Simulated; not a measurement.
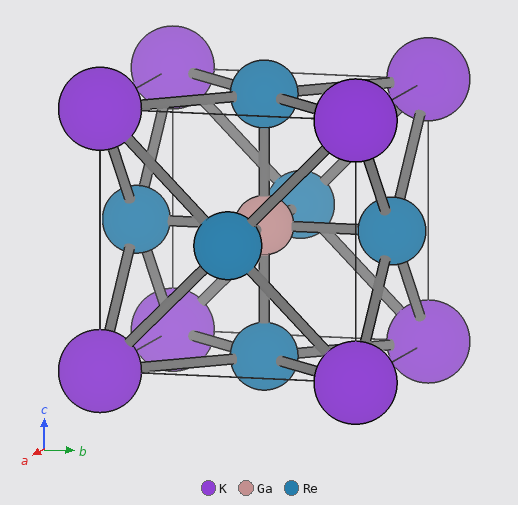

A ball-and-stick rendering, viewed slightly off an axis. One conventional unit cell is outlined, and atoms on its boundary appear in each equivalent place. Cell: a = 4.70 Å, b = 4.70 Å, c = 4.70 Å, α = 90.00°, β = 90.00°, γ = 90.00°.

It derives from a structure type filled with these elements by a generator (whether the compound takes this form wasn't checked). Earlier steps of the study may have refined or changed the cell and positions. It went into a calculation with the program.

Q: Explain the picture.

A: Its composition is KGaRe3. Space group: Pm-3m (No. 221). Lattice: primitive cubic. There are 5 atoms in the cell: 1 K, 1 Ga, 3 Re. The neighbours of K are twelve Re in a cuboctahedral arrangement at about 3.3 Å. Ga bonds to six Re in an octahedral arrangement at about 2.4 Å. Re bonds to four K and two Ga in a distorted octahedral arrangement (about 3.3 Å to K, 2.4 Å to Ga). The bonds build a three-dimensional framework.

All computed values are from DFT PBE, scalar-relativistic, plane waves, PAW. Settings: an energy cutoff of 420 eV, 8×8×8 k-points, Gaussian smearing of 0.1 eV, no spin polarisation.

Q: What is the electronic character?

A: A metal: bands cross the Fermi level.

Q: What does a Bader analysis give?

A: K +0.63 e; Ga -0.33 e; Re -0.10 e.

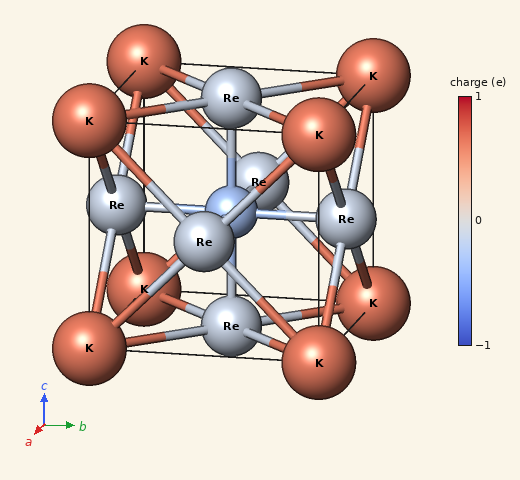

The atoms coloured by those charges. The run's cell of 5 atoms is drawn.

Q: Has the structure come to rest?

A: Yes. All forces vanish to within 0.01 eV/Å. The pressure is 0.0 GPa, close to zero.

The PBE single point behind this (5 atoms in its input) took 50 s on one thread of Intel Xeon 6975P-C (Granite Rapids), with a peak memory of 0.57 GiB. Command: `dft run input.yaml --threads 1 --pin off --max-ram 2048MiB --backend cpu --events-out ev --progress --plain --runs-dir out`. The host was shared with other jobs. The program was a development build.
